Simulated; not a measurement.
A series of calculations on CH₈O₂Si₂

**1. Relaxation**

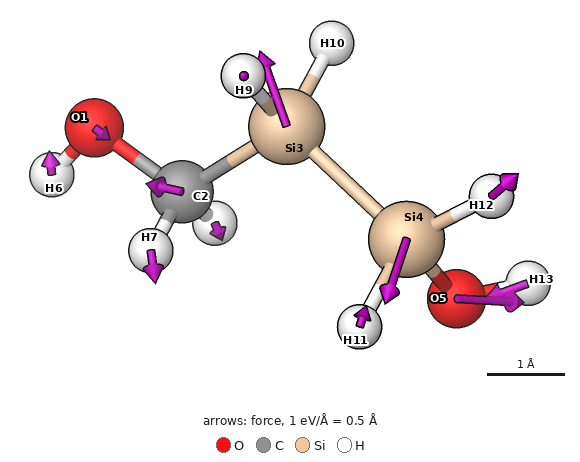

Starting geometry of CH8O2Si2 with the computed forces as purple arrows. Style: ball-and-stick. Shown from a free direction.

The run was meant to prepare an end point of a later path (torsion) calculation, from a guessed geometry; whether the relaxed structure still is that end point isn't judged here.

The calculation used an electronic-structure code, RKS CAM-B3LYP-D4/6-31G. Set-up: no spin polarisation; force threshold 0.015 eV/Å; at most 40 steps.

**What follows when this structure is relaxed?**

It isn't relaxed: the largest force vector, on an O atom, is 2.34 eV/Å. The final displacements have little in common with the starting forces (cosine between the two patterns 0.14). The largest move after the best rigid fit is that of an H atom, 1.03 Å. By element the largest moves are H 1.03 Å, O 0.39 Å, Si 0.22 Å, C 0.18 Å. Near-neighbour distances that change, for instance: Si–Si 2.234 → 2.345 Å, H–Si 1.445 → 1.505 Å, O–Si 1.693 → 1.739 Å, C–Si 1.871 → 1.914 Å. Among the angles between lasting bonds that change: O–C–Si 116.3° → 105.4°, Si–Si–O 112.4° → 101.7°, C–O–H 103.2° → 111.1°. Among other motions, groups turn about O–Si by about 70°, Si–Si by about 30°. After 24 accepted moves (27 points after the start) the energy has fallen by 45.9 kJ/mol. Largest force component: 2.1 eV/Å at the start, 0.0055 eV/Å at the end. The line search rejected the trial steps at points 12, 23, 25 of the run, counted from 0. The forces were under the threshold at step 14 (counted from 0), but the run went on from there.

**2. Relaxation**

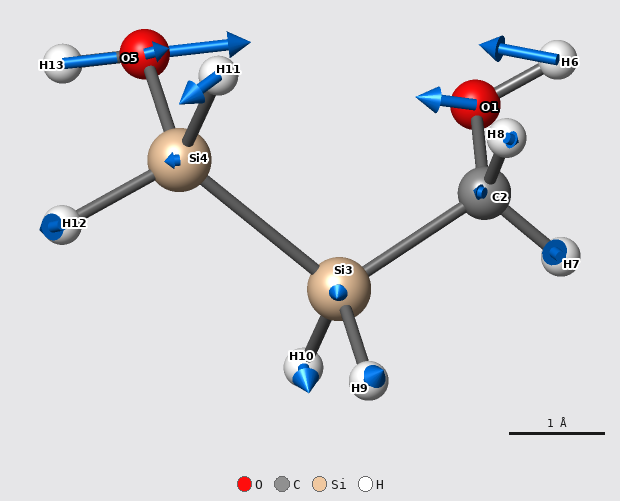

This is a relaxation of CH₈O₂Si₂. The starting structure is drawn; blue arrows show the displacements, at their true length. The two geometries are superimposed by the best rigid fit.

Style: ball-and-stick. Shown at a tilt.

The run was meant to prepare an end point of a later path (torsion) calculation, from a guessed geometry; whether the relaxed structure still is that end point isn't judged here.

Theory: RKS CAM-B3LYP-D4/6-31G.

The input:
```yaml
crystal:
  periodic: [false, false, false]
  atoms:
    - { symbol: O, position_ang: [1.1745, -0.3835, 2.6475] }
    - { symbol: C, position_ang: [0.2223, -0.2873, 1.5211] }
    - { symbol: Si, position_ang: [0.9706, -0.0904, -0.1827] }
    - { symbol: Si, position_ang: [2.10988, 1.82865, -0.28979] }
    - { symbol: O, position_ang: [3.34525, 1.91032, 0.86464] }
    - { symbol: H, position_ang: [0.5851, -0.4055, 3.4393] }
    - { symbol: H, position_ang: [-0.3391, -1.2034, 1.5489] }
    - { symbol: H, position_ang: [-0.418, 0.57, 1.6955] }
    - { symbol: H, position_ang: [-0.11929, -0.13426, -1.20246] }
    - { symbol: H, position_ang: [1.88048, -1.2566, -0.47744] }
    - { symbol: H, position_ang: [1.19531, 3.01081, 0.07608] }
    - { symbol: H, position_ang: [2.7362, 2.07389, -1.56888] }
    - { symbol: H, position_ang: [4.2882, 1.87572, 0.5494] }
basis:
  gaussian: { orbitals: "6-31G" }
hamiltonian:
  xc: cam_b3lyp
  dispersion: d4
relax:
  f_tol: 0.015
  max_steps: 40
output:
  orbitals: {}
```

Launched with:
```bash
dft run input.yaml --threads 1 --pin off --max-ram 2048MiB --backend cpu --events-out ev --progress --plain --runs-dir out
```

Q: Atoms of which element are displaced furthest, and by how much?

A: Hydrogen: up to 2.00 Å, against 0.66 Å for oxygen.

Q: Describe the change and its energy.

A: The largest move after the best rigid fit is that of H13, 2.00 Å. By element the largest moves are H 2.00 Å, O 0.66 Å, Si 0.20 Å, C 0.14 Å. Some distances before and after: Si3–Si4 2.234 → 2.362 Å, C2–Si3 1.871 → 1.934 Å, Si4–H12 1.445 → 1.497 Å, Si4–H11 1.539 → 1.504 Å. Among the angles between lasting bonds that change: O1–C2–Si3 116.3° → 106.3°, C2–O1–H6 103.2° → 112.0°, O5–Si4–H11 103.6° → 112.1°. Among other motions, groups turn about Si4–O5 by about 125°, Si3–Si4 by about 25°, C2–Si3 by about 20°. Over 27 accepted moves (28 points after the start) the energy falls by 18.7 kcal/mol. Largest force component: 2.3 eV/Å at the start, 0.015 eV/Å at the end. The line search rejected the trial step at point 6 of the run, counted from 0.

**3. Path**

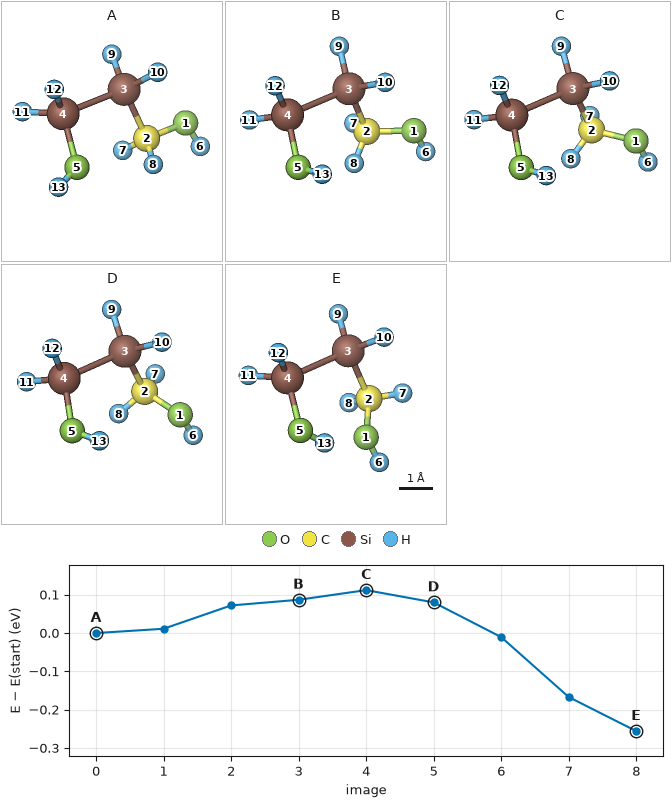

NEB run on CH8O2Si2. Images are numbered from 0 (start) to 8 (end). Frames A to E are images 0, 3, 4, 5, 8. A ball-and-stick model, seen from a free direction.

Computed with an electronic-structure code, RKS CAM-B3LYP-D4/6-31G. Settings: 7 movable images; climbing image; force threshold 0.05 eV/Å; iteration limit 40; starting path through a guess of the saddle point.

Question: Describe the mechanism and the energy profile.

Answer: The motion is a rotation about the C2–Si3 bond by about 135°, with a turn of about 195° about Si4–O5. No bond forms or breaks between the ends. Bond angles that change up to the highest image, for instance: Si3–Si4–O5 101.7° → 110.2°, O5–Si4–H11 110.5° → 104.0°. The energy climbs by 0.112 eV to image 4 and then falls by 0.368 eV, so the end point sits at −0.256 eV. The band is converged.

Wall time of the runs: CAM-B3LYP-D4/6-31G relaxation (2 runs, 13 atoms), 4.4 to 4.7 min each; CAM-B3LYP-D4/6-31G vibrational analysis, 8 min; CAM-B3LYP-D4/6-31G path search (13 atoms), 16 min. They ran on one thread of Arm Neoverse N1. This isn't a like-for-like benchmark. The hosts were shared, so the times are rough. The program was a development build.
